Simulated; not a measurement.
**Geometry relaxation of C$_{5}$H$_{12}$Si (part 1 of 2)**

System: C$_{5}$H$_{12}$Si, SMILES C=C[Si](C)(C)C.
Method: BCCD(T)/STO-3G, UHF.

The geometry comes from this level: PBE0-D4/def2-TZVP.

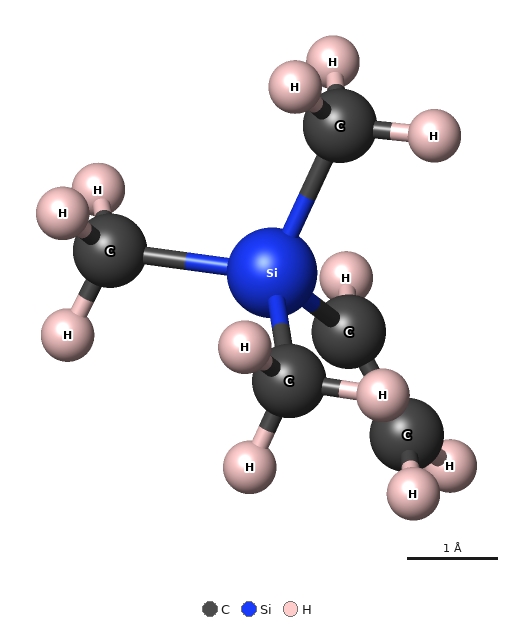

Figure 1. The structure as given in the input (ball-and-stick view, seen at an oblique angle). Bond lengths as drawn: C–C 1.33 Å, C–H 1.09 Å and C–Si 1.87 to 1.88 Å.

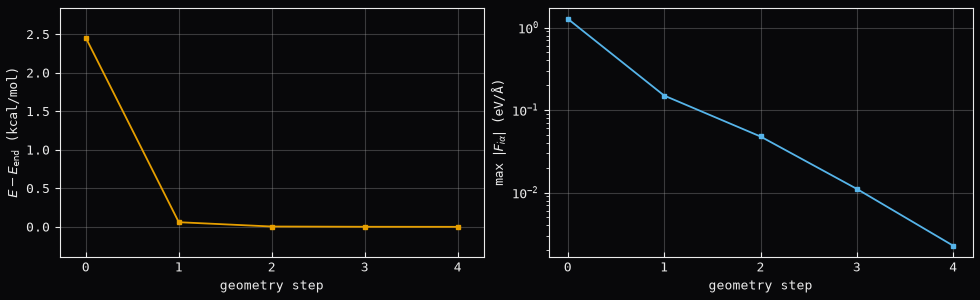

Figure 2. Progress of the relaxation, step by step (the first geometry is step 0 here and step 1 in the log).

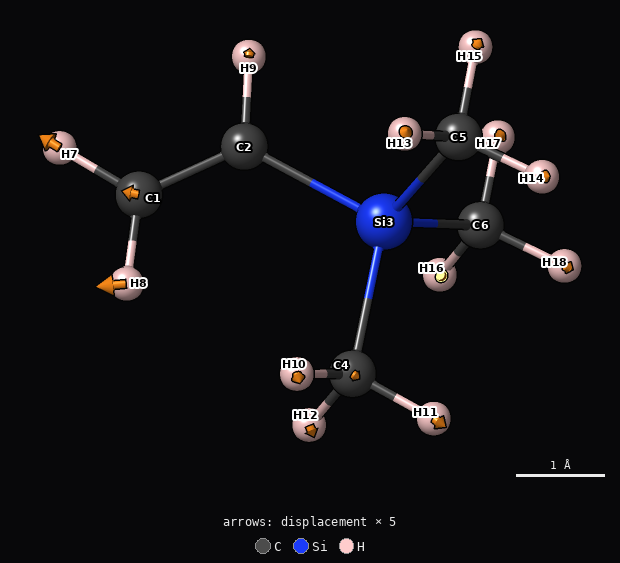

Figure 3. The starting structure with the displacements as orange arrows, magnified 5 times (ball-and-stick view, seen at a tilt). The two geometries are laid on each other by the best rigid fit. After 4 geometry steps the energy has fallen by 2.45 kcal/mol. The largest force component goes from 1.3 to 0.0023 eV/Å. H8 moves most after the best rigid fit: 0.076 Å. Largest moves by element: H 0.076 Å, C 0.043 Å, Si 0.002 Å. Among the contacts that change: C1–C2 1.330 → 1.358 Å, C1–H7 1.087 → 1.108 Å, Si3–C4 1.873 → 1.885 Å, Si3–C5 1.875 → 1.887 Å. (Atoms are counted from 1 in the order of the input.)

These pictures come from the run below.

### The input
```yaml
crystal:
  periodic: [false, false, false]
  atoms:
    - {symbol: C, position_ang: [-2.463470, -0.560850, 0.441110]}
    - {symbol: C, position_ang: [-1.600000, 0.041460, -0.372240]}
    - {symbol: Si, position_ang: [0.250010, 0.097990, -0.111240]}
    - {symbol: C, position_ang: [0.693770, -0.817270, 1.461280]}
    - {symbol: C, position_ang: [0.791320, 1.889350, 0.012330]}
    - {symbol: C, position_ang: [1.095130, -0.702450, -1.581740]}
    - {symbol: H, position_ang: [-3.533840, -0.570330, 0.252000]}
    - {symbol: H, position_ang: [-2.138230, -1.076560, 1.340760]}
    - {symbol: H, position_ang: [-2.008990, 0.536650, -1.254490]}
    - {symbol: H, position_ang: [0.218540, -0.365270, 2.335650]}
    - {symbol: H, position_ang: [1.775050, -0.792910, 1.621980]}
    - {symbol: H, position_ang: [0.389440, -1.865980, 1.413780]}
    - {symbol: H, position_ang: [0.321910, 2.383320, 0.866720]}
    - {symbol: H, position_ang: [1.875770, 1.963820, 0.132240]}
    - {symbol: H, position_ang: [0.516990, 2.446350, -0.887640]}
    - {symbol: H, position_ang: [0.807560, -1.752570, -1.676110]}
    - {symbol: H, position_ang: [0.825840, -0.197420, -2.513330]}
    - {symbol: H, position_ang: [2.183160, -0.657310, -1.481070]}
basis:
  gaussian:
    orbitals: STO-3G.json
    fitting:
      mean_field: x2c-jfit
      correlation: def2-SVP-rifit.json
hamiltonian:
  pseudopotentials:
    relativity: none
relax: {}
magnetization:
  spin_polarized: true
correlation:
  method: bccd_t
```

Command:
```bash
dft run molecule.yaml --threads 1 --pin off --max-ram 3480MiB --events-out events.jsonl --progress --plain --runs-dir runs
```

### The program's output
```
The last accepted step is kept in runs//last_step.txt (removed where the run ends without a failure and the disk answers)
Functional definition: HF
  name "HF"
  exchange = exact_x
  correlation = 0
559 factors; integrals over basis functions are off by at most 9.7e-1 eV
470 factors; integrals over basis functions are off by at most 7.1e0 eV
mean field evaluation 1: about -13044.5160 eV, gradient 1.0e1 eV
mean field evaluation 2: about -13045.3624 eV, gradient 2.5e0 eV
mean field evaluation 4: about -13045.4189 eV, gradient 2.2e-1 eV
mean field evaluation 8: about -13045.5020 eV, gradient 3.5e-1 eV
mean field evaluation 16: about -13045.4189 eV, gradient 2.2e-1 eV
mean field -13045.51709449 eV, -479.4139106533 hartree, gradient 2.1e-6 eV, S^2 0.270697; 2 other end points of the search recorded, 0 dependent functions left out
10 core orbitals not correlated: weight in the atoms' cores, before any rotation towards them, 0.999 or more for the frozen orbitals, at most 0.000 for the correlated occupied ones
reference -13045.51709449 eV, -479.4139106533 hartree; 18, 18 occupied and 18, 18 virtual orbitals, 470 factors
second order -7.98332534 eV of doubles, -0.00000000 eV of singles
cycle   1  -9.74645031 eV  change    -1.8e0 eV  update   1.1e-1
cycle   2  -10.80137492 eV  change    -1.1e0 eV  update   6.9e-2
cycle   3  -11.13495721 eV  change   -3.3e-1 eV  update   4.6e-2
cycle   4  -11.11741391 eV  change    1.8e-2 eV  update   2.6e-2
cycle   5  -11.07517641 eV  change    4.2e-2 eV  update   1.3e-2
cycle   6  -11.08605961 eV  change   -1.1e-2 eV  update   4.5e-3
cycle   7  -11.06861994 eV  change    1.7e-2 eV  update   1.7e-3
cycle   8  -11.07213335 eV  change   -3.5e-3 eV  update   4.4e-4
cycle   9  -11.07108417 eV  change    1.0e-3 eV  update   1.3e-4
cycle  10  -11.07116058 eV  change   -7.6e-5 eV  update   3.0e-5
cycle  11  -11.07112309 eV  change    3.7e-5 eV  update   1.2e-5
cycle  12  -11.07110775 eV  change    1.5e-5 eV  update   3.8e-6
cycle  13  -11.07110225 eV  change    5.5e-6 eV  update   1.3e-6
cycle  14  -11.07109980 eV  change    2.5e-6 eV  update   4.0e-7
perturbative correction -0.07614889 eV, -0.0027984202 hartree
the calculation of the forces begins
relax step   1: F+E_penalty+E_count = -13056.66434318 eV  Δ(F+E_penalty+E_count) = +0.000e0 eV  max|allowed force component| = 1.279e0 eV/Å  Δτ_max = 0.0000 Å  (91 SCF iters, accepted)
these checks for a lower state are left out or cut short: starts, cluster_reference, orbital_swaps, neighbouring_geometries, increment
559 factors; integrals over basis functions are off by at most 9.7e-1 eV
470 factors; integrals over basis functions are off by at most 7.1e0 eV
mean field -13045.38878264 eV, -479.4091952801 hartree, gradient 9.9e-7 eV, S^2 0.349129; 0 other end points of the search recorded, 0 dependent functions left out
10 core orbitals not correlated: weight in the atoms' cores, before any rotation towards them, 0.999 or more for the frozen orbitals, at most 0.000 for the correlated occupied ones
reference -13045.38878264 eV, -479.4091952801 hartree; 18, 18 occupied and 18, 18 virtual orbitals, 470 factors
second order -8.03306763 eV of doubles, -0.00000000 eV of singles
cycle   1  -9.83385945 eV  change    -1.8e0 eV  update   1.2e-1
cycle   2  -10.93795251 eV  change    -1.1e0 eV  update   7.3e-2
cycle   3  -11.34285843 eV  change   -4.0e-1 eV  update   5.1e-2
cycle   4  -11.36700248 eV  change   -2.4e-2 eV  update   3.1e-2
cycle   5  -11.29768475 eV  change    6.9e-2 eV  update   1.7e-2
cycle   6  -11.33757669 eV  change   -4.0e-2 eV  update   6.5e-3
cycle   7  -11.29316674 eV  change    4.4e-2 eV  update   3.3e-3
cycle   8  -11.30290048 eV  change   -9.7e-3 eV  update   8.9e-4
cycle   9  -11.29945856 eV  change    3.4e-3 eV  update   3.1e-4
cycle  10  -11.29977848 eV  change   -3.2e-4 eV  update   6.5e-5
cycle  11  -11.29962221 eV  change    1.6e-4 eV  update   2.8e-5
cycle  12  -11.29957327 eV  change    4.9e-5 eV  update   9.1e-6
cycle  13  -11.29955849 eV  change    1.5e-5 eV  update   2.8e-6
cycle  14  -11.29955614 eV  change    2.3e-6 eV  update   8.4e-7
perturbative correction -0.07985726 eV, -0.0029347003 hartree
the calculation of the forces begins
relax step   2: F+E_penalty+E_count = -13056.76819605 eV  Δ(F+E_penalty+E_count) = -1.039e-1 eV  max|allowed force component| = 1.501e-1 eV/Å  Δτ_max = 0.0598 Å  (36 SCF iters, accepted)
these checks for a lower state are left out or cut short: starts, cluster_reference, orbital_swaps, neighbouring_geometries, increment
559 factors; integrals over basis functions are off by at most 9.7e-1 eV
470 factors; integrals over basis functions are off by at most 7.1e0 eV
mean field evaluation 32: about -13045.3467 eV, gradient 6.5e-4 eV
mean field -13045.34672554 eV, -479.4076497101 hartree, gradient 2.6e-6 eV, S^2 0.357474; 0 other end points of the search recorded, 0 dependent functions left out
10 core orbitals not correlated: weight in the atoms' cores, before any rotation towards them, 0.999 or more for the frozen orbitals, at most 0.000 for the correlated occupied ones
reference -13045.34672554 eV, -479.4076497101 hartree; 18, 18 occupied and 18, 18 virtual orbitals, 470 factors
second order -8.05313780 eV of doubles, -0.00000000 eV of singles
cycle   1  -9.86059380 eV  change    -1.8e0 eV  update   1.2e-1
cycle   2  -10.97127919 eV  change    -1.1e0 eV  update   7.3e-2
cycle   3  -11.38147893 eV  change   -4.1e-1 eV  update   5.1e-2
cycle   4  -11.41429169 eV  change   -3.3e-2 eV  update   3.2e-2
cycle   5  -11.33885617 eV  change    7.5e-2 eV  update   1.7e-2
cycle   6  -11.38561404 eV  change   -4.7e-2 eV  update   6.8e-3
cycle   7  -11.33659216 eV  change    4.9e-2 eV  update   3.7e-3
cycle   8  -11.34702952 eV  change   -1.0e-2 eV  update   9.6e-4
cycle   9  -11.34326627 eV  change    3.8e-3 eV  update   3.4e-4
cycle  10  -11.34355575 eV  change   -2.9e-4 eV  update   7.0e-5
cycle  11  -11.34340129 eV  change    1.5e-4 eV  update   3.0e-5
cycle  12  -11.34334527 eV  change    5.6e-5 eV  update   1.0e-5
cycle  13  -11.34332729 eV  change    1.8e-5 eV  update   3.1e-6
cycle  14  -11.34332492 eV  change    2.4e-6 eV  update   9.2e-7
perturbative correction -0.08056743 eV, -0.0029607984 hartree
the calculation of the forces begins
relax step   3: F+E_penalty+E_count = -13056.77061789 eV  Δ(F+E_penalty+E_count) = -2.422e-3 eV  max|allowed force component| = 4.788e-2 eV/Å  Δτ_max = 0.0127 Å  (29 SCF iters, accepted)
these checks for a lower state are left out or cut short: starts, cluster_reference, orbital_swaps, neighbouring_geometries, increment
559 factors; integrals over basis functions are off by at most 9.7e-1 eV
470 factors; integrals over basis functions are off by at most 7.1e0 eV
mean field -13045.34563173 eV, -479.4076095132 hartree, gradient 1.3e-6 eV, S^2 0.357739; 0 other end points of the search recorded, 0 dependent functions left out
10 core orbitals not correlated: weight in the atoms' cores, before any rotation towards them, 0.999 or more for the frozen orbitals, at most 0.000 for the correlated occupied ones
reference -13045.34563173 eV, -479.4076095132 hartree; 18, 18 occupied and 18, 18 virtual orbitals, 470 factors
second order -8.05358937 eV of doubles, -0.00000000 eV of singles
cycle   1  -9.86125997 eV  change    -1.8e0 eV  update   1.2e-1
cycle   2  -10.97212761 eV  change    -1.1e0 eV  update   7.3e-2
cycle   3  -11.38249797 eV  change   -4.1e-1 eV  update   5.2e-2
cycle   4  -11.41564212 eV  change   -3.3e-2 eV  update   3.2e-2
cycle   5  -11.33996446 eV  change    7.6e-2 eV  update   1.7e-2
cycle   6  -11.38698593 eV  change   -4.7e-2 eV  update   6.8e-3
cycle   7  -11.33780367 eV  change    4.9e-2 eV  update   3.7e-3
cycle   8  -11.34825960 eV  change   -1.0e-2 eV  update   9.7e-4
cycle   9  -11.34448701 eV  change    3.8e-3 eV  update   3.5e-4
cycle  10  -11.34477343 eV  change   -2.9e-4 eV  update   7.0e-5
cycle  11  -11.34461895 eV  change    1.5e-4 eV  update   3.0e-5
cycle  12  -11.34456275 eV  change    5.6e-5 eV  update   1.0e-5
cycle  13  -11.34454464 eV  change    1.8e-5 eV  update   3.1e-6
cycle  14  -11.34454249 eV  change    2.1e-6 eV  update   9.3e-7
perturbative correction -0.08058747 eV, -0.0029615350 hartree
the calculation of the forces begins
```

The run behind this (18 atoms in its input) needed 74 s of wall time on one thread of Arm Neoverse V2. The host was shared, and the program was a development build.
